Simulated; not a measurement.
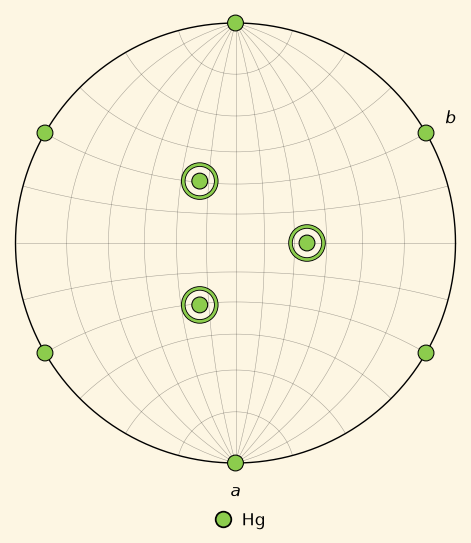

Directions from one mercury atom at (1/3, 2/3, 3/4) to its bonded neighbours, in stereographic projection down c (filled: above the plane of the page or in it, open: below). Crystal: Hg, coordinates from a relaxation at fixed volume with the program, DFT HSE06, scalar-relativistic, plane waves, PAW; the starting structure was generated, so it need not be a known form of this composition. All values are computed from the atomic coordinates in the standard setting (tolerance 0.002 Å).

Neighbours are counted up to 4.04 Å for Hg.

```yaml
crystal:
  lattice:
    - [3.57418, 0.00000, 0.00000]
    - [-1.78709, 3.09533, 0.00000]
    - [0.00000, 0.00000, 5.67921]
  atoms:
    - { symbol: Hg, position: [0.33333, 0.66667, 0.75000] }
    - { symbol: Hg, position: [0.66667, 0.33333, 0.25000] }
```

> How many neighbours are there, and at what angles?

12: 6 Hg at 3.51 Å, 6 Hg at 3.57 Å. Angles between bonds: 59° (12×), 60° (6×), 61° (6×), 90° (12×), 108° (3×), 120° (6×), 121° (12×), 146° (6×), 180° (3×).

> What is the site's symmetry in the crystal?

Point group -6m2 (D3h), order 12: one −6 axis, three twofold axes, four mirror planes. In P6_3/mmc (No. 194) this is Wyckoff position 2d.

The HSE06 fixed-volume relaxation behind this (2 atoms in its input) needed 43 s of wall time on 4 threads (processor not recorded). The program was a development build.
